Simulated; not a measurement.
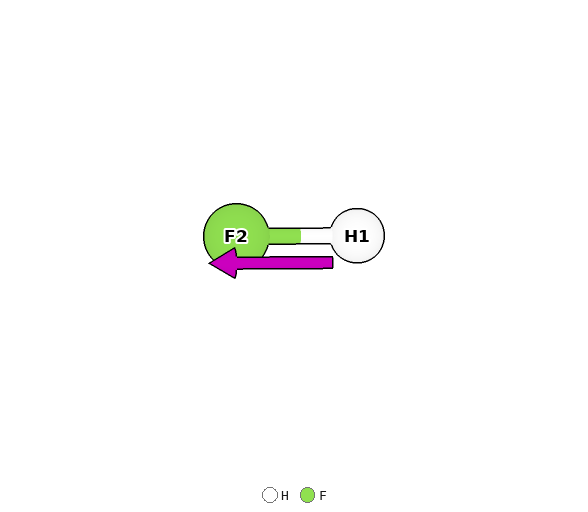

The arrows show one normal mode. Harmonic vibrations computed with RKS PBE0-D4/def2-TZVP at a stationary point of the same level.

Describe the motion.

Mostly F–H stretching.

At what wavenumber does it lie?

4151 cm⁻¹; it is mode 1 of 1 counted from the lowest.

Time and hardware: the PBE0-D4/def2-TZVP vibrational analysis behind this (2 atoms in its input) took 1.3 s of wall time on 4 threads of AMD EPYC 7R43. The host was shared, and the program was a development build.
